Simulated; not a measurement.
# Nd³⁺ in [Kr] 4d10 4f3 5s1 5p6 6s1: an all-electron calculation

What are the levels of the neodymium ion Nd3+, how large are its shells, and how does its energy divide?

The numbers are computed with a radial shooting solver on a logarithmic mesh, Libxc functionals (Dirac Kohn-Sham, PBEsol, spin-unpolarised, spherical densities, finite nucleus; open shells fill j = l - 1/2 first), except any that are marked as measured or tabulated.

## 1. The atom as given

* element: neodymium (Z = 60)
* charge: +3
* electrons: 57
* configuration: [Kr] 4d10 4f3 5s1 5p6 6s1
* nuclear rms radius: 4.9123 fm

In the logs a row gives level, spin channel, occupation and eigenvalue; Etot, Ekin, Encl (electron-nucleus), Eh (Hartree) and Exc are energies, all in hartree; err is the last residual, it the number of iterations.

## 2. The calculation

Settings of this run:

```text
Z 60
configuration [Kr] 4d10 4f3 5s1 5p6 6s1 5d0 6p0
relativity Dirac
functional pbe_sol,pbe_sol
spin unpolarised
j_filling energy
nucleus finite rms 4.9123 fm
c 137.035999084
```

What it wrote:

```text
1s1/2   1   2.0000       -1594.02525286
2s1/2   1   2.0000        -258.88894978
2p1/2   1   2.0000        -245.03930429
2p3/2   1   4.0000        -225.94147305
3s1/2   1   2.0000         -57.26332559
3p1/2   1   2.0000         -51.34344507
3p3/2   1   4.0000         -47.53211506
3d3/2   1   4.0000         -37.20757038
3d5/2   1   6.0000         -36.38352927
4s1/2   1   2.0000         -12.48498506
4p1/2   1   2.0000         -10.24821260
4p3/2   1   4.0000          -9.41536060
4d3/2   1   4.0000          -5.73255411
4d5/2   1   6.0000          -5.58443721
4f5/2   1   3.0000          -1.37297002
4f7/2   1   0.0000          -1.35539049
5s1/2   1   1.0000          -2.67445330
5p1/2   1   2.0000          -2.03518233
5p3/2   1   4.0000          -1.90249057
6s1/2   1   1.0000          -0.86330997
5d3/2   1   0.0000          -1.02435148
5d5/2   1   0.0000          -1.00898299
6p1/2   1   0.0000          -0.69288254
6p3/2   1   0.0000          -0.66640801
Etot -9622.673285236424
Ekin 10375.669327606785
Encl -23438.64652129359
Eh 3658.528328866953
Exc -218.2244204165705
err 5.107840980183502e-09
it 15
```

## 3. Orbitals and density

Sizes of the orbitals, from the radial functions (bohr):

```
level  occupation  energy (eV)      <r>  outermost maximum (interpolated)  90 % within  nodes
1s1/2           2       -43376  0.02364                            0.0151       0.0427      0
2s1/2           2      -7044.7   0.1005                            0.0857        0.156      1
2p1/2           2      -6667.9  0.08424                            0.0651        0.139      0
2p3/2           4      -6148.2  0.09065                            0.0705        0.147      0
3s1/2           2      -1558.2   0.2661                             0.244        0.391      2
3p1/2           2      -1397.1   0.2557                             0.231        0.384      1
3p3/2           4      -1293.4   0.2682                             0.243        0.402      1
3d3/2           4      -1012.5   0.2395                             0.194        0.375      0
3d5/2           6      -990.05   0.2434                             0.197        0.380      0
4s1/2           2      -339.73   0.6065                             0.565        0.871      3
4p1/2           2      -278.87   0.6224                             0.573        0.906      2
4p3/2           4      -256.21   0.6504                             0.598        0.946      2
4d3/2           4      -155.99   0.6971                             0.613         1.05      1
4d5/2           6      -151.96   0.7070                             0.621         1.06      1
5s1/2           1      -72.776    1.417                              1.29         2.02      4
5p1/2           2      -55.380    1.560                              1.40         2.25      3
5p3/2           4      -51.769    1.632                              1.47         2.35      3
4f5/2           3      -37.360   0.9396                             0.646         1.58      0
4f7/2           0      -36.882   0.9479                             0.651         1.60      0
5d3/2           0      -27.874    2.140                              1.84         3.17      2
5d5/2           0      -27.456    2.169                              1.86         3.21      2
6s1/2           1      -23.492    3.174                              2.97         4.47      5
6p1/2           0      -18.854    3.601                              3.37         5.09      4
6p3/2           0      -18.134    3.725                              3.50         5.26      4
```

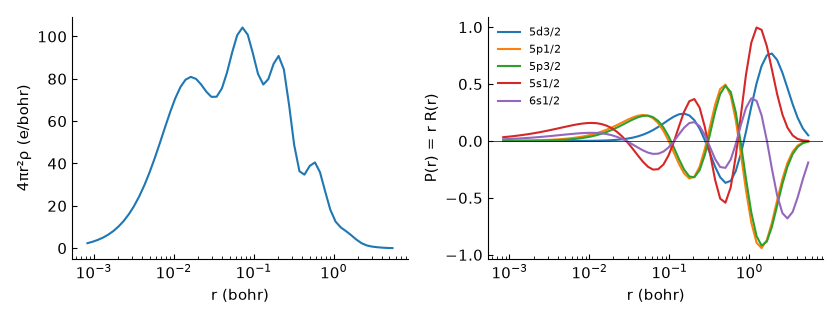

Radial density (left) and radial functions of outer levels (right).

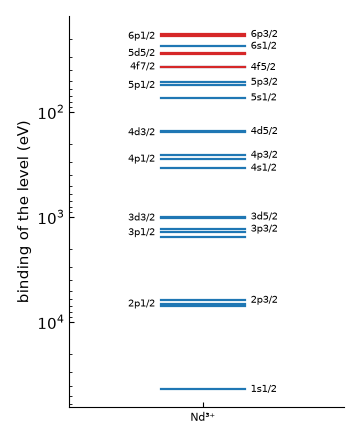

Level scheme on a logarithmic scale; filled levels blue, empty ones red.

Radial Coulomb (F) and exchange (G) integrals, eV:

```
integral        shells   value
      F0  6s1/2, 6s1/2   7.698
      F0  6s1/2, 4f5/2   9.934
      G3  6s1/2, 4f5/2   0.503
      F0  6s1/2, 5p3/2   9.302
      G1  6s1/2, 5p3/2   0.900
      F0  6s1/2, 5p1/2   9.367
      G1  6s1/2, 5p1/2   0.810
      F0  6s1/2, 4f7/2   9.927
      G3  6s1/2, 4f7/2   0.508
      F0  4f5/2, 4f5/2  26.774
```

X-ray form factor f at sin θ/λ (1/Å): 0.05: 56.20, 0.15: 51.19, 0.25: 44.97, 0.4: 36.83, 0.6: 28.97, 1: 19.54, 1.5: 14.29.

## 4. Results

| quantity | value |
| --- | --- |
| total energy | -9622.6733 hartree |
| exchange-correlation share of it | 2.27 % |
| −T/E | 1.0783 |
| highest occupied level | 6s1/2, -23.492 eV |
| most extended occupied level | 6s1/2, <r> = 3.17 bohr |
| radius at density 0.001 e/bohr³ | 4.17 bohr |
| maxima of the radial density | 4 |

The radial density shows 4 maxima for 6 occupied principal shells; where shells overlap, one shows as a shoulder or not at all. Relativity lifts −T/E to 1.078. This is not the tabulated ground configuration, so its levels and sizes aren't those of the ground state, and no measured value stands beside it.

Timing: the run behind this took 0.17 s on one thread (processor not recorded).
